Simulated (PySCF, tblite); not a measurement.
# C₆H₇BGe: geometry, infrared bands and NMR shifts

Aim: predict the infrared bands and NMR shifts of C₆H₇BGe (`BC#C/C=[C](\[GeH3])C#C`).

Computed with tblite 0.8.0 and PySCF 2.14.0, with density-fitted response routines of our own, on a single molecule in the gas phase. Atoms are numbered from 0 throughout.

### Step 1. The molecule as given

15 atoms, charge 0, multiplicity 1; geometry from: force field or distance geometry start.

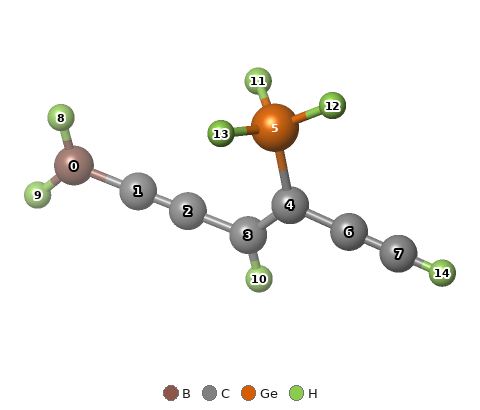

As it starts; boron brown, carbon grey, germanium orange, hydrogen green, atoms numbered.

### Step 2. Geometry optimisation with GFN2-xTB

The job: settings as JSON, then the geometry in Å.

```
{"job": {"kind": "relax", "xc": "GFN2-xTB", "basis": "xTB"}, "charge": 0, "multiplicity": 1}
B      3.755300    -0.692400     0.383700
C      2.231100    -0.832500     0.160800
C      1.056800    -0.953200     0.006400
C     -0.373700    -1.074400    -0.205200
C     -1.223000    -0.064700    -0.009500
Ge    -0.642500     1.693800     0.526300
C     -2.629200    -0.260700    -0.237500
C     -3.803800    -0.426100    -0.410900
H      4.197700     0.340400     0.744000
H      4.466000    -1.585200     0.122200
H     -0.750900    -2.053000    -0.505400
H      0.070100     1.590900     1.904000
H     -1.866500     2.640000     0.655100
H      0.357400     2.253800    -0.526000
H     -4.849100    -0.568700    -0.572400
```

The run is started by

```bash
OMP_NUM_THREADS=1 python probes_run.py task.json out
```

The driver reads the jobs from task.json and runs them one after another.

The log of the run:

```text
step      E/eV     max force
  0    -527.56085    4.186
  1    -527.38921    7.006
  2    -527.72468    1.083
  3    -527.73054    2.041
  4    -527.76510    0.729
  5    -527.77997    0.465
  6    -527.79221    0.390
  7    -527.79779    0.212
  8    -527.80121    0.133
  9    -527.80369    0.129
 10    -527.80576    0.179
 11    -527.80744    0.152
 12    -527.80863    0.083
 13    -527.80927    0.056
 14    -527.80951    0.045
 15    -527.80965    0.036
 16    -527.80980    0.041
 17    -527.80995    0.042
 18    -527.81007    0.029
 19    -527.81015    0.036
 20    -527.81025    0.042
 21    -527.81036    0.040
 22    -527.81046    0.031
 23    -527.81050    0.013
 24    -527.81052    0.011
 25    -527.81054    0.014
 26    -527.81057    0.019
 27    -527.81060    0.019
 28    -527.81063    0.015
 29    -527.81065    0.010
 30    -527.81067    0.011
 31    -527.81069    0.010
 32    -527.81070    0.009
```

Step by step: (the energy doesn't fall at every step)

| step | energy from step 0 (eV) | largest force (eV/Å) |
| --- | --- | --- |
| 0 | 0.0000 | 4.1864 |
| 1 | 0.1716 | 7.0055 |
| 2 | -0.1638 | 1.0826 |
| 3 | -0.1697 | 2.0413 |
| 4 | -0.2043 | 0.7294 |
| 5 | -0.2191 | 0.4653 |
| 6 | -0.2314 | 0.3901 |
| 7 | -0.2369 | 0.2116 |
| 8 | -0.2404 | 0.1333 |
| 9 | -0.2428 | 0.1288 |
| 10 | -0.2449 | 0.1791 |
| 11 | -0.2466 | 0.1518 |
| 12 | -0.2478 | 0.0829 |
| 13 | -0.2484 | 0.0560 |
| 14 | -0.2487 | 0.0449 |
| 15 | -0.2488 | 0.0358 |
| 16 | -0.2490 | 0.0406 |
| 17 | -0.2491 | 0.0422 |
| 18 | -0.2492 | 0.0292 |
| 19 | -0.2493 | 0.0363 |
| 20 | -0.2494 | 0.0416 |
| 21 | -0.2495 | 0.0396 |
| 22 | -0.2496 | 0.0315 |
| 23 | -0.2497 | 0.0130 |
| 24 | -0.2497 | 0.0112 |
| 25 | -0.2497 | 0.0137 |
| 26 | -0.2497 | 0.0191 |
| 27 | -0.2498 | 0.0194 |
| 28 | -0.2498 | 0.0149 |
| 29 | -0.2498 | 0.0103 |
| 30 | -0.2498 | 0.0108 |
| 31 | -0.2498 | 0.0105 |
| 32 | -0.2499 | 0.0092 |

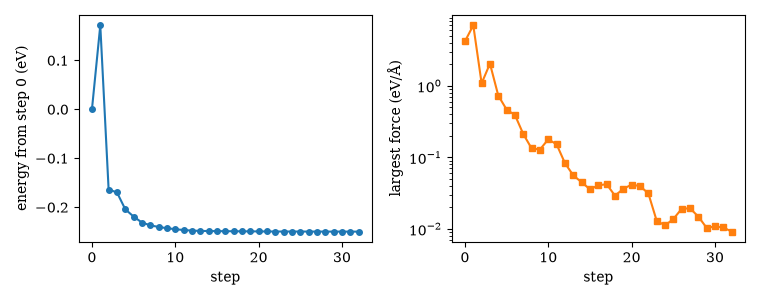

Energy and force, step by step.

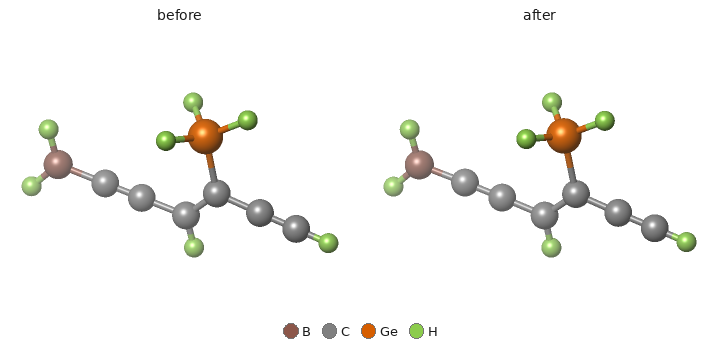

The geometry before (left) and after (right).

Close pairs (by a distance rule), those that changed most:

| bond | before (Å) | after (Å) | change (Å) |
| --- | --- | --- | --- |
| Ge5–H13 | 1.556 | 1.493 | -0.063 |
| Ge5–H11 | 1.554 | 1.493 | -0.062 |
| B0–C1 | 1.547 | 1.490 | -0.057 |
| Ge5–H12 | 1.552 | 1.496 | -0.057 |
| C2–C3 | 1.451 | 1.398 | -0.053 |
| C4–Ge5 | 1.928 | 1.967 | +0.039 |
| C4–C6 | 1.438 | 1.403 | -0.035 |
| C1–C2 | 1.191 | 1.218 | +0.028 |

The next job starts from the end point, and lists it.

### Step 3. Vibrational analysis with GFN2-xTB

The job: settings as JSON, then the geometry in Å.

```
{"job": {"kind": "ir", "xc": "GFN2-xTB", "basis": "xTB"}, "charge": 0, "multiplicity": 1}
B      3.692921    -0.673591     0.360782
C      2.221801    -0.804809     0.164389
C      1.021365    -0.932532    -0.000870
C     -0.351851    -1.101733    -0.199644
C     -1.226142    -0.085860    -0.021757
Ge    -0.613878     1.698282     0.534633
C     -2.599013    -0.279251    -0.233619
C     -3.781892    -0.417816    -0.408656
H      4.142186     0.334804     0.749067
H      4.384625    -1.587862     0.122727
H     -0.693412    -2.085651    -0.506076
H      0.074250     1.630966     1.857674
H     -1.803591     2.598202     0.645367
H      0.339029     2.267393    -0.463874
H     -4.810812    -0.552553    -0.564504
```

The log of the run:

```text
mode    cm-1     km/mol
  1     -60.2      0.25
  2      54.5      0.16
  3      68.3      0.04
  4      73.9      0.00
  5     108.4      0.13
  6     168.8      1.29
  7     183.9      0.01
  8     253.8      0.22
  9     255.5      0.46
 10     362.4      6.72
 11     378.1      3.08
 12     449.0      3.45
 13     462.4      0.05
 14     490.3     22.48
 15     545.4    108.59
 16     549.3     84.99
 17     646.6      0.23
 18     653.6     17.18
 19     765.1    391.75
 20     791.5    156.86
 21     819.9      6.01
 22     832.7     27.97
 23     841.4     29.94
 24     845.8     96.67
 25     849.6     69.87
 26    1091.3      4.11
 27    1138.0     40.27
 28    1225.3     34.79
 29    1281.0     43.05
 30    1553.5     10.18
 31    1993.6    127.66
 32    2080.5    339.95
 33    2085.6    435.05
 34    2209.6    110.31
 35    2243.1    117.79
 36    2622.7    233.74
 37    2654.3    122.69
 38    3007.8     44.04
 39    3390.0      5.08
```

Which atoms move in the most intense modes:

| cm⁻¹ | km/mol | atoms |
| --- | --- | --- |
| 765 | 391.8 | H12 37 %, H11 30 %, H13 29 % |
| 792 | 156.9 | H9 35 %, H8 34 %, B0 27 % |
| 1994 | 127.7 | H12 41 %, H13 30 %, H11 29 % |
| 2080 | 339.9 | H12 58 %, H13 26 %, H11 15 % |
| 2086 | 435.1 | H11 55 %, H13 43 % |
| 2243 | 117.8 | C2 37 %, C1 34 %, C6 16 % |
| 2623 | 233.7 | H9 56 %, H8 40 % |
| 2654 | 122.7 | H8 53 %, H9 36 %, B0 11 % |

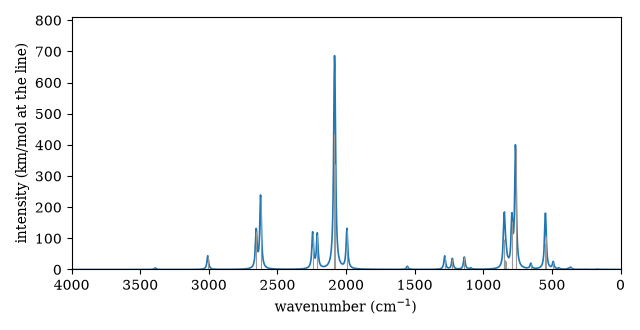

The infrared spectrum from these modes, unscaled. Lines are broadened to a width of 14 cm⁻¹ (Lorentzian).

### Step 4. Nuclear shieldings: PBE0/pcSseg-1

The job, as its differences from that of step 3:

```diff
@@ -1,2 +1,2 @@
-{"job": {"kind": "ir", "xc": "GFN2-xTB", "basis": "xTB"}, "charge": 0, "multiplicity": 1}
+{"job": {"kind": "nmr", "xc": "PBE0", "basis": "pcSseg-1"}, "charge": 0, "multiplicity": 1}
 B      3.692921    -0.673591     0.360782
```

With the program's defaults for keys left out, this is: GIAO PBE0/pcSseg-1 NMR shielding, non-relativistic, gas phase.

The log of the run:

```text
coarse grid: 60984 points
cycle   1  E = -2333.6138646712  dE =  3.939e-01  |g| = 9.081e-01  |ddm| = 4.183e+00
cycle   2  E = -2333.5768944594  dE =  3.697e-02  |g| = 9.391e-01  |ddm| = 1.273e+00
cycle   3  E = -2333.6674340867  dE = -9.054e-02  |g| = 2.851e-01  |ddm| = 8.171e-01
cycle   4  E = -2333.6869985006  dE = -1.956e-02  |g| = 1.020e-01  |ddm| = 2.859e-01
cycle   5  E = -2333.6893303184  dE = -2.332e-03  |g| = 1.962e-02  |ddm| = 8.265e-02
cycle   6  E = -2333.6894040171  dE = -7.370e-05  |g| = 9.324e-03  |ddm| = 2.483e-02
cycle   7  E = -2333.6894268629  dE = -2.285e-05  |g| = 2.090e-03  |ddm| = 8.734e-03
cycle   8  E = -2333.6894278004  dE = -9.375e-07  |g| = 1.020e-03  |ddm| = 3.043e-03
final grid: 129104 points
cycle   9  E = -2333.6894195294  dE =  7.886e-07  |g| = 1.992e-03  |ddm| = 3.855e-03
cycle  10  E = -2333.6894162025  dE =  3.327e-06  |g| = 4.000e-03  |ddm| = 6.716e-03
cycle  11  E = -2333.6894206268  dE = -4.424e-06  |g| = 2.844e-04  |ddm| = 4.458e-03
cycle  12  E = -2333.6894206469  dE = -2.011e-08  |g| = 4.451e-05  |ddm| = 2.297e-04
cycle  13  E = -2333.6894206475  dE = -5.493e-10  |g| = 1.189e-05  |ddm| = 4.929e-05
converged SCF energy = -2333.6894206475

GIAO shielding tensors (ppm)
atom      isotropic    diamagn.    paramagn.     s11        s22        s33       span
  0 B       36.510     196.738    -160.227    -31.218      0.730    140.019    171.237
  1 C       62.873     256.367    -193.495     -9.767     -4.588    202.972    212.739
  2 C       38.166     256.718    -218.552    -17.976      2.918    129.556    147.532
  3 C       45.053     257.253    -212.200    -78.511     64.257    149.414    227.925
  4 C       30.880     264.908    -234.029    -90.721     21.537    161.824    252.545
  5 Ge    1558.194    2754.254   -1196.061   1469.891   1532.590   1672.100    202.208
  6 C       96.184     244.549    -148.364     -9.518     -1.709    299.780    309.298
  7 C       76.364     259.976    -183.612     37.758     44.960    146.373    108.615
  8 H       24.973      30.714      -5.741     20.109     27.044     27.765      7.657
  9 H       24.941      29.483      -4.542     20.940     26.800     27.085      6.145
 10 H       24.364      29.791      -5.427     21.513     22.841     28.738      7.225
 11 H       27.403      28.587      -1.185     20.918     22.860     38.430     17.512
 12 H       27.790      28.317      -0.527     20.900     23.558     38.911     18.011
 13 H       27.415      28.694      -1.280     20.922     22.896     38.426     17.504
 14 H       27.444      34.180      -6.737     24.666     24.982     32.683      8.018
```

Wall time 1.7 min (1 thread of Intel Xeon at 2.50GHz, shared host); peak memory 0.99 GiB.

Shifts follow as δ = σ(reference) − σ, with reference shieldings (ppm) from runs at the same level and on the same kind of geometry: ¹H TMS 31.72, ¹³C TMS 186.9, ¹¹B BF3·OEt2 100.1, ⁷³Ge GeMe4 1331. The references are single molecules in the gas phase. Atoms listed in one row are averaged.

| atoms | environment | σ (ppm) | δ (ppm) |
| --- | --- | --- | --- |
| C4 | fully substituted alkene carbon | 30.9 | 156.0 |
| C2 | alkyne carbon | 38.2 | 148.8 |
| C3 | alkene CH | 45.1 | 141.9 |
| C1 | alkyne carbon | 62.9 | 124.1 |
| C7 | terminal alkyne carbon | 76.4 | 110.6 |
| C6 | alkyne carbon | 96.2 | 90.7 |
| H10 | hydrogen on an alkene CH | 24.36 | 7.35 |
| H8, H9 | hydrogen on a boron bonded to C | 24.96 | 6.76 |
| H14 | hydrogen on a terminal alkyne carbon | 27.44 | 4.27 |
| H11, H12, H13 | hydrogen on a germanium bonded to C | 27.54 | 4.18 |
| B0 | boron bonded to C, 2 H | 36.5 | 63.6 |
| Ge5 | germanium bonded to C, 3 H | 1558 | -227 |

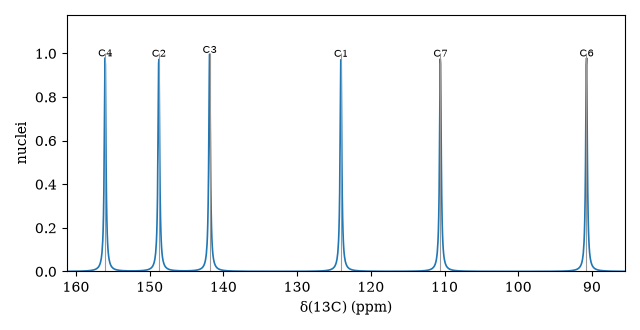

¹³C lines at the computed shifts, without couplings. Lines are broadened to a width of 0.26 ppm (Lorentzian).

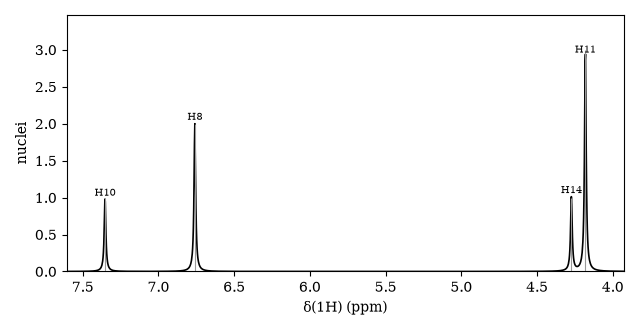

¹H lines at the computed shifts, without couplings. Lines are broadened to a width of 0.01 ppm (Lorentzian).

The run also stored atomic charges by several schemes (e):

| atoms | Mulliken | IAO | Hirshfeld | ESP fit |
| --- | --- | --- | --- | --- |
| B0 | 0.13 | 0.00 | 0.13 | 0.38 |
| C1 | -0.23 | -0.14 | -0.11 | -0.25 |
| C2 | 0.09 | -0.01 | -0.02 | -0.01 |
| C3 | -0.06 | -0.14 | -0.03 | -0.15 |
| C4 | -0.58 | -0.20 | -0.04 | 0.07 |
| Ge5 | 0.41 | 0.51 | 0.31 | 0.28 |
| C6 | 0.49 | -0.02 | -0.04 | -0.05 |
| C7 | -0.40 | -0.21 | -0.09 | -0.35 |

Mulliken charges:

B0 0.13; C1 -0.23; C2 0.09; C3 -0.06; C4 -0.58; Ge5 0.41; C6 0.49; C7 -0.40; H8 -0.02; H9 -0.02; H10 0.13; H11 0.01; H12 0.00; H13 0.01; H14 0.05

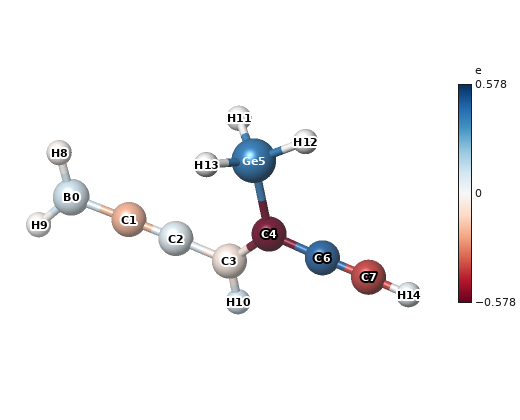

Mulliken charges, as colours on the atoms.

Mayer bond orders: B0–C1 1.22, C1–C2 2.18, C2–C3 1.21, C3–C4 1.68, C4–Ge5 0.78, C4–C6 1.07, C6–C7 2.23.

### Step 5. What came out

| quantity | value |
| --- | --- |
| strongest single infrared mode (GFN2-xTB) | 2086 cm⁻¹, 435 km/mol |
| zero-point energy (GFN2-xTB) | 57.2 kcal/mol |
| ¹³C shifts against TMS (PBE0/pcSseg-1) | 156.0, 148.8, 141.9, 124.1, 110.6, 90.7 ppm |
| ¹H shifts against TMS (PBE0/pcSseg-1, means over atoms taken as alike) | 7.35, 6.76, 4.27, 4.18 ppm |
| ¹¹B shifts against BF3·OEt2 (PBE0/pcSseg-1) | 63.6 ppm |
| ⁷³Ge shifts against GeMe4 (PBE0/pcSseg-1) | -227 ppm |

Relaxing lowered the energy by 0.250 eV in 32 steps; the close pair that moved most is Ge5–H13, from 1.556 to 1.493 Å. The lowest mode is imaginary (60i cm⁻¹), so the xTB geometry is not a minimum. The strongest single mode, at 2086 cm⁻¹, moves mainly H11 and H13. Unscaled tight-binding wavenumbers are off by several per cent, some by more. Its intensities can rank the bands wrongly. The most deshielded hydrogen is H10 (hydrogen on an alkene CH), at 7.35 ppm: olefinic region. At PBE0/pcSseg-1: The widest tensor belongs to C6: span 309 ppm, with a paramagnetic part of -148 ppm. Spin-orbit coupling is left out, which matters for shieldings and couplings at and beside the heavy atoms.
